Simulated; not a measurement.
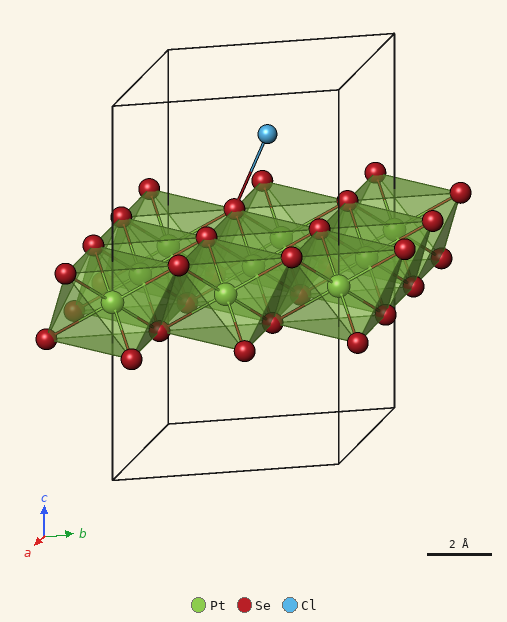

The structure as given in the input (polyhedral view of the cell of the calculation, with the vacuum cut short, seen slightly off an axis; polyhedra are completed across the faces of the cell). An atom can appear more than once, as a periodic image.

**Run report: Pt4Se8Cl, single-point calculation (part 1 of 2)**

The run: single-point calculation of Pt4Se8Cl (slab, 13 atoms in the cell). Method and program: DFT PBE+D3(BJ), scalar-relativistic, plane waves, PAW, PAW set soft_1, spin-polarised.

Figures and captions count atoms from 1; the log counts them from 0 in places.

**Output**
```
Engine: dft, x86_64-unknown-linux-gnu
Pseudopotentials: kind: paw
Pseudopotential: Pt, paw, valence charge 18, recommended cutoff 420 eV (normal), [file]
Pseudopotential: Se, paw, valence charge 16, recommended cutoff 420 eV (normal), [file]
Pseudopotential: Cl, paw, valence charge 7, recommended cutoff 420 eV (normal), [file]
Functional definition: PBE
  parameter kappa = 0.804
  parameter beta = 0.06672455060314922
  exchange = pbe_x(kappa = kappa, mu = beta*pi^2/3)
  correlation = pbe_c(beta = beta)
Crystal: 13 atoms, lattice volume = 939.797 Å³
Basis set: ecut = 420 eV, 18487 PW (Γ), exchange–correlation on 100×100×270 points (8 copies of the dense FFT grid, shifted against one another)
Bands: 125, of which v1, the nominal top of the filled ones, is band 104 counted from 1 (103 counted from 0)
Symmetry: 2 space group operations
k-points: 13 of 36 (time reversal used)
Non-local potential: Pt, projectors of the file, l = 0: 3, l = 1: 2, l = 2: 2, l = 3: 1
Non-local potential: Se, projectors of the file, l = 0: 2, l = 1: 2, l = 2: 3, l = 3: 1
Non-local potential: Cl, projectors of the file, l = 0: 2, l = 1: 2, l = 2: 1
PAW form: soft (Blöchl's): semilocal exchange-correlation on the pseudo side does not see the compensation charge
PAW one-centre angular grid: Pt, 590 points (default); XC on 64 Gauss nodes
PAW one-centre angular grid: Se, 590 points (default); XC on 64 Gauss nodes
PAW one-centre angular grid: Cl, 110 points (default); XC on 64 Gauss nodes
Initial density: superposition of atomic densities (neutral atoms: chi_scale 0, normalization atom)
Starting moments: Σ|m| = 1 μB on 1 of 13 sites
Initial wavefunctions: pseudopotential atomic-orbital guess
Functional: x = pbe(κ = 0.804, μ = 0.2195149727645171), c = pbe(β = 0.06672455060314922)
SCF iter   1: F=—  HF=-94942.393904 eV  |F-HF|=—  |Δ(HF+E_count)|=         —  Δρ=2.26e-2 (↑2.08e-2 ↓2.26e-2)  dr2=2.23e1  dr2_m=1.89e-1  M=0.309 μB ∫|m|=0.335 μB  β_m=0.43  ethr=3.10e-3  p=0.000 e·Å  D=1.29e-5 V/Å  ΔV_dip=-0.00 eV  dr2_dipole=4.50e-1  V_vac-E_F(+/−)=5.42/5.42 eV  ⟨swp⟩=7.0  Hψ=12737  notcnv=0  defer=12
Mixer restart at iter 1: flushing history
efield: sawtooth ramp at fractional position 0.8129 (placed from the atoms, in the widest stretch of the axis that holds none; the zero of the levels goes with the place), width 0.0400; the density the first Hamiltonian is built on has a dipole p = 0.000 e·Å; the dipole correction subtracts the counter field D = 1.29e-5 V/Å, which shifts the + side's vacuum level by -0.00 eV against the − side's; the planar-averaged density in the ramp window peaks in size at 8.8e-6 e/Å³
preconditioner: auto → LDOS  [metal: Δε(μ)=0.008 eV  Ē_g=9.326 eV  σ=0.050 eV  W_gap=0.09  n_scr=162 (ndim 8)  ℏωp=11.8 eV  f_vac=0.667  D(μ)=10.50/eV (n_scr^D=50)]
spin=Collinear: LDOS preconditioning applied to the charge; magnetization (m = ρ↑ − ρ↓) channel mixes plain (no charge-response kernel on spin).
SCF iter   2: F=—  HF=-94940.288343 eV  |F-HF|=—  |Δ(HF+E_count)|=    2.11e0  Δρ=1.34e-2 (↑1.23e-2 ↓1.34e-2)  dr2=8.30e0  dr2_m=6.32e-2  M=0.332 μB ∫|m|=0.349 μB  β_m=0.47  ethr=3.10e-3  p=-0.025 e·Å  D=-4.89e-3 V/Å  ΔV_dip=0.10 eV  dr2_dipole=3.08e-1  V_vac-E_F(+/−)=5.60/5.50 eV  ⟨swp⟩=2.0  Hψ=4476  notcnv=0  defer=338
density mixer auto → msr1: a metal under ldos (density of states about μ 0.74 of a free-electron gas's, 162 screened modes)
SCF iter   3: F=—  HF=-94939.273928 eV  |F-HF|=—  |Δ(HF+E_count)|=    1.01e0  Δρ=4.26e-3 (↑4.26e-3 ↓4.08e-3)  dr2=1.15e0  dr2_m=1.61e-3  M=0.476 μB ∫|m|=0.487 μB  β_m=0.59  ethr=3.10e-3  p=-0.140 e·Å  D=-2.69e-2 V/Å  ΔV_dip=0.53 eV  dr2_dipole=1.21e-1  V_vac-E_F(+/−)=5.95/5.42 eV  ⟨swp⟩=2.0  Hψ=4143  notcnv=0  defer=338
SCF iter   4: F=—  HF=-94939.155771 eV  |F-HF|=—  |Δ(HF+E_count)|=   1.18e-1  Δρ=2.61e-3 (↑2.61e-3 ↓2.12e-3)  dr2=2.16e-1  dr2_m=1.91e-2  M=0.854 μB ∫|m|=0.872 μB  β_m=0.72  ethr=5.56e-4  p=-0.264 e·Å  D=-5.09e-2 V/Å  ΔV_dip=1.00 eV  dr2_dipole=2.62e-2  V_vac-E_F(+/−)=6.36/5.36 eV  ⟨swp⟩=2.0  Hψ=3865  notcnv=0  defer=338
SCF iter   5: F=—  HF=-94939.152397 eV  |F-HF|=—  |Δ(HF+E_count)|=         —  Δρ=1.19e-3 (↑1.19e-3 ↓1.07e-3)  dr2=5.96e-2  dr2_m=4.44e-3  M=0.989 μB ∫|m|=1.033 μB  β_m=0.72  ethr=1.04e-4  p=-0.359 e·Å  D=-6.91e-2 V/Å  ΔV_dip=1.36 eV  dr2_dipole=2.31e-3  V_vac-E_F(+/−)=6.66/5.30 eV  ⟨swp⟩=2.1  Hψ=4765  notcnv=0  defer=338
SCF iter   6: F=—  HF=-94939.150641 eV  |F-HF|=—  |Δ(HF+E_count)|=   1.76e-3  Δρ=4.31e-4 (↑3.88e-4 ↓4.31e-4)  dr2=1.00e-2  dr2_m=2.80e-4  M=0.997 μB ∫|m|=1.055 μB  β_m=0.66  ethr=2.88e-5  p=-0.389 e·Å  D=-7.50e-2 V/Å  ΔV_dip=1.48 eV  dr2_dipole=2.48e-5  V_vac-E_F(+/−)=6.75/5.27 eV  ⟨swp⟩=2.0  Hψ=4844  notcnv=0  defer=338
SCF iter   7: F=—  HF=-94939.150127 eV  |F-HF|=—  |Δ(HF+E_count)|=   5.14e-4  Δρ=2.19e-4 (↑1.74e-4 ↓2.19e-4)  dr2=1.91e-3  dr2_m=1.55e-4  M=0.997 μB ∫|m|=1.056 μB  β_m=0.62  ethr=4.83e-6  p=-0.393 e·Å  D=-7.57e-2 V/Å  ΔV_dip=1.50 eV  dr2_dipole=1.47e-6  V_vac-E_F(+/−)=6.78/5.28 eV  ⟨swp⟩=2.3  Hψ=4728  notcnv=0  defer=338
SCF iter   8: F=—  HF=-94939.150164 eV  |F-HF|=—  |Δ(HF+E_count)|=   3.65e-5  Δρ=1.13e-4 (↑9.34e-5 ↓1.13e-4)  dr2=3.54e-4  dr2_m=4.86e-5  M=0.998 μB ∫|m|=1.057 μB  β_m=0.60  ethr=9.24e-7  p=-0.396 e·Å  D=-7.63e-2 V/Å  ΔV_dip=1.51 eV  dr2_dipole=3.98e-8  V_vac-E_F(+/−)=6.78/5.28 eV  ⟨swp⟩=2.0  Hψ=4471  notcnv=0  defer=338
SCF iter   9: F=—  HF=-94939.150179 eV  |F-HF|=—  |Δ(HF+E_count)|=   1.52e-5  Δρ=4.63e-5 (↑3.40e-5 ↓4.63e-5)  dr2=4.09e-5  dr2_m=9.89e-6  M=0.998 μB ∫|m|=1.058 μB  β_m=0.56  ethr=1.71e-7  p=-0.397 e·Å  D=-7.64e-2 V/Å  ΔV_dip=1.51 eV  dr2_dipole=7.19e-8  V_vac-E_F(+/−)=6.79/5.28 eV  ⟨swp⟩=2.0  Hψ=4421  notcnv=0  defer=338
SCF iter  10: F=—  HF=-94939.150186 eV  |F-HF|=—  |Δ(HF+E_count)|=   6.88e-6  Δρ=1.97e-5 (↑1.33e-5 ↓1.97e-5)  dr2=5.39e-6  dr2_m=1.98e-6  M=0.998 μB ∫|m|=1.059 μB  β_m=0.60  ethr=1.97e-8  p=-0.397 e·Å  D=-7.64e-2 V/Å  ΔV_dip=1.51 eV  dr2_dipole=2.90e-7  V_vac-E_F(+/−)=6.79/5.28 eV  ⟨swp⟩=2.0  Hψ=4478  notcnv=0  defer=338
SCF iter  11: F=—  HF=-94939.150187 eV  |F-HF|=—  |Δ(HF+E_count)|=   6.76e-7  Δρ=8.82e-6 (↑7.13e-6 ↓8.82e-6)  dr2=1.59e-6  dr2_m=3.79e-7  M=0.998 μB ∫|m|=1.059 μB  β_m=0.60  ethr=2.60e-9  p=-0.397 e·Å  D=-7.64e-2 V/Å  ΔV_dip=1.51 eV  dr2_dipole=3.97e-8  V_vac-E_F(+/−)=6.79/5.28 eV  ⟨swp⟩=2.8  Hψ=4847  notcnv=0  defer=338
SCF iter  12: F=—  HF=-94939.150187 eV  |F-HF|=—  |Δ(HF+E_count)|=   5.20e-7  Δρ=3.02e-6 (↑2.58e-6 ↓3.02e-6)  dr2=2.80e-7  dr2_m=4.07e-8  M=0.998 μB ∫|m|=1.059 μB  β_m=0.57  ethr=7.68e-10  p=-0.397 e·Å  D=-7.63e-2 V/Å  ΔV_dip=1.51 eV  dr2_dipole=1.74e-9  V_vac-E_F(+/−)=6.79/5.28 eV  ⟨swp⟩=2.0  Hψ=4467  notcnv=0  defer=338
SCF iter  13: F=—  HF=-94939.150187 eV  |F-HF|=—  |Δ(HF+E_count)|=   1.92e-7  Δρ=7.08e-7 (↑6.19e-7 ↓7.08e-7)  dr2=1.58e-8  dr2_m=2.02e-9  M=0.998 μB ∫|m|=1.059 μB  β_m=0.56  ethr=1.35e-10  p=-0.396 e·Å  D=-7.63e-2 V/Å  ΔV_dip=1.51 eV  dr2_dipole=5.38e-10  V_vac-E_F(+/−)=6.79/5.28 eV  ⟨swp⟩=2.2  Hψ=4479  notcnv=0  defer=338
SCF iter  14: F=-94939.150187 eV  HF=-94939.150187 eV  |F-HF|=1.36e-8  |Δ(HF+E_count)|=   3.13e-8  Δρ=2.88e-7 (↑2.88e-7 ↓2.55e-7)  dr2=2.54e-9  dr2_m=3.05e-10  M=0.998 μB ∫|m|=1.059 μB  ethr=7.63e-12  p=-0.396 e·Å  D=-7.63e-2 V/Å  ΔV_dip=1.51 eV  dr2_dipole=8.06e-11  V_vac-E_F(+/−)=6.79/5.28 eV  ⟨swp⟩=20.8  Hψ=26697  notcnv=0
SCF 1 converged in 14 iterations: F = -94939.150187 eV  dr2 = 2.54e-9
  greatest PAW one-centre occupation: 1.000 electrons in one spin orbital (limit 2), on the Pt atom at site 0 (counted from 0), in its partial waves of l = 0
```

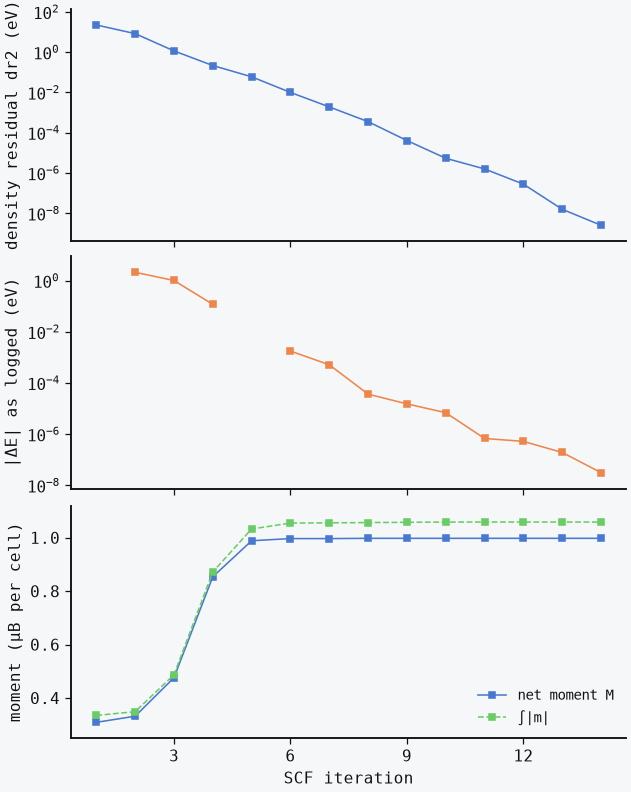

Convergence of the self-consistent field: density residual dr2, size of the energy change and magnetic moment against the SCF iteration. The residual falls at every step. The net moment goes from 0.3 to 1.0 μB per cell.

```
WARN: The output density's exchange-correlation potential varies sharply where the density is thin. Do not read a vacuum level from v_tot or v_xc, or from such a field of the output density. On a cell that repeats whose density bears no net charge and no dipole along the vacuum's axis use v_es (v_loc + v_h of the components); under efield.dipole_correction with no amplitude use v_es + v_field, which holds any external_charges[].barrier, or the levels of the report's work_function block, which leave it out; under a non-zero efield.amplitude the vacuum is tilted and has no level; on a cell that repeats and bears such a dipole with no correction it is tilted too, and efield.dipole_correction with no amplitude gives each side of its ramp a level where efield: is served; in a cell that repeats whose density bears a net charge (total_charge, or a fill off its count) it is curved and has none; of a slab under crystal.periodic whose density bears no net charge use v_es, which has a level on each side, short of where the two are joined; of another it falls or rises all the way out and has none; of a slab beside external_charges read slab_vacuum_level instead, which it has where they leave it neutral. The grid or the basis barely resolves most such structure, and the values can differ between equally converged runs; as a rule a tighter scf.convergence.dr2_threshold does not remove it. Where the density itself ripples (under the LDA too) a higher basis.ecutwfc lessens it. The files hold the spikes' plane waves up to the density's cutoff. Files: v_tot_of_output_density and the like, and their columns of v_z.tsv (output.write_potential); v_xc_of_output_density and the like, and their columns of v_comp_z.tsv (output.write_potential_components). Measured: with its Gaussian average of σ = 0.25 Å subtracted twice, the exchange-correlation potential is over 0.1 eV at 345 of the grid points where the equally averaged density (valence and model cores) is under 1e-3 e/Å³, and 0.328 eV at the most among them, at an averaged density of 1.0e-3 e/Å³. The input density's (outcome.potential() and, of a run that writes arrays, v_tot and v_xc) is over 0.1 eV, so measured, at 338 points of its own thin density, 0.327 eV at the most. See output.write_potential in the manual, Limitations
SCF converged after 14 iterations
Magnetization: 0.9979 μB (103.9989 up, 103.0011 down)
Absolute magnetization: 1.0551 μB (∫|ρ↑−ρ↓|, with the PAW one-centre terms)
Spin contamination: 0.0035 ħ² per cell (⟨S²⟩ above its minimum at these occupations)
Per-site moments (μB) at R_I (Å): [(0.0498376550267167, 1.0381881338498908), (0.02089473669054117, 1.0381881338498908), (0.007614647142975445, 1.0381881338498908), (0.02089473669054103, 1.0381881338498908), (0.10538717368555647, 1.0381881338498908), (0.030814587265168638, 1.0381881338498908), (0.011277755586129548, 1.0381881338498908), (0.03081458726516863, 1.0381881338498908), (0.007676738729057212, 1.0381881342787762), (0.004945657077514972, 1.0381881342787762), (0.007676738729057184, 1.0381881342787762), (0.11057154549505112, 1.0381881342787762), (0.34154128420497465, 1.1217204497639375)]
Free energy (F): -94939.150187 eV
Harris-Foulkes:  -94939.150187 eV  (|F-HF|=1.36e-8)
Internal energy: -94939.150006 eV  (E = F + TS)
E sigma→0 (E₀):  -94939.150096 eV
Entropy (-TS):   -0.000182 eV (-0.014 meV/atom)
Fermi energy:    -1.128444 eV
Dipole field:    D = -0.076321 V/Å  (p = -0.396387 e·Å, saw-weighted, corrected)
Work function:   Φ+ = 6.7861 eV   Φ− = 5.2787 eV
Levels:          The Fermi level and band energies are counted from a zero that moves with the ramp; work functions are not
--- Per-component energies (eV) ---
  E_band       = -6604.779499
  E_kinetic    = 3415.448692
  E_local      = -188952.116559  (includes V_loc(G=0)·N_el)
  E_nonlocal   = -1985.698166
  E_hartree    = 92819.696639
  E_xc         = -1714.232579
  E_vxc        = -1920.393908  (∫ρ·V_xc dr)
  E_paw        = -55637.273925  (= ΣΔE_a)
  E_vpaw       = -2783.746009  (= ΣTr[D̂ρ^β])
  E_aug_tail   = 0.001678  (compensation charges beyond the density's cutoff)
  E_efield     = 0.015126  (sawtooth field / dipole correction)
  E_vefield    = -17.674435  (∫n·V_field dr)
  E_ewald      = 57118.797949
  E_disp       = -3.788861  (pairwise vdW)
  E_smearing   = -0.000182  (= −TS)
  E_closure    = -0.000000  (closes the sum)
  Σ components = -94939.150187   (vs F -94939.150187, Δ=0.00e0)
--- Forces (eV/Å), atoms counted from 1 ---
  atom   1  Pt     0.00000000    -0.34112814     0.09375821
  atom   2  Pt    -0.07797434     0.12422279     0.19829321
  atom   3  Pt     0.00000000    -0.01933546     0.08661055
  atom   4  Pt     0.07797434     0.12422279     0.19829321
  atom   5  Se     0.00000000     0.50690621     0.29869279
  atom   6  Se    -0.02039257    -0.04878342     0.03333270
  atom   7  Se     0.00000000     0.01710264     0.03838593
  atom   8  Se     0.02039257    -0.04878342     0.03333270
  atom   9  Se    -0.00373688     0.00048453    -0.02109649
  atom  10  Se     0.00000000     0.01559089    -0.03414260
  atom  11  Se     0.00373688     0.00048453    -0.02109649
  atom  12  Se     0.00000000    -0.13594820    -0.10220433
  atom  13  Cl     0.00000000    -0.19504046    -0.80218178
  max |Σ_I F_I| component: 2.24e-5 eV/Å
--- Band table (eV; the first three rows and the last of 26) ---
  k-point 0 ↑: bands = ["-100.0675", "-100.0674", "-99.9989", "-99.9728", "-54.2382", "-54.2332", "-54.2116", "-54.2090", "-54.1719", "-54.1714", "-54.1526", "-54.1508", "-54.1469", "-54.1248", "-54.1022", "-54.0880", "-49.4266", "-49.4031", "-49.4023", "-49.3271", "-49.3251", "-49.0585", "-49.0567", "-49.0230", "-49.0109", "-49.0008", "-48.8802", "-48.8799", "-48.8790", "-48.8788", "-48.8735", "-48.8732", "-48.8577", "-48.8575", "-48.8560", "-48.8557", "-48.8519", "-48.8517", "-48.8468", "-48.8465", "-48.8459", "-48.8457", "-48.8443", "-48.8441", "-48.8440", "-48.8437", "-48.8327", "-48.8254", "-48.8246", "-48.8159", "-48.8157", "-48.8123", "-48.8101", "-48.8098", "-48.7998", "-48.7995", "-15.6463", "-14.7565", "-14.1824", "-14.0783", "-14.0768", "-13.9648", "-13.8631", "-13.8622", "-13.7544", "-7.6759", "-7.6720", "-7.6420", "-6.7103", "-6.6185", "-6.6122", "-6.1990", "-6.1986", "-6.1610", "-5.6561", "-5.4892", "-5.4880", "-5.3985", "-5.3517", "-5.3460", "-4.3831", "-4.3796", "-4.1024", "-3.8393", "-3.8278", "-3.8269", "-3.8064", "-3.7887", "-3.6669", "-3.4678", "-3.4574", "-3.4289", "-3.3671", "-3.3260", "-3.2725", "-3.0339", "-2.9522", "-2.8199", "-2.4039", "-2.2114", "-2.1158", "-1.6426", "-1.5191", "-1.4496", "0.9163", "0.9716", "1.0015", "1.1454", "1.1931", "1.2342", "1.4573", "1.4613", "3.1722", "3.2016", "3.2375", "3.3915", "3.9829", "4.2967", "4.7062", "4.7557", "4.7888", "4.9928", "5.7956", "6.1975", "6.2804"]
```

Time and hardware: the PBE+D3(BJ) single point behind this (13 atoms in its input) took 1.7 min of wall time on 4 threads of Intel Xeon Platinum 8375C (Ice Lake), with a peak memory of 3.8 GiB. The command was `dft run input.yaml --threads 4 --pin off --max-ram 12288MiB --backend cpu --events-out ev --progress --plain --runs-dir out`. The host was shared, so the time is rough. The program was a development build.
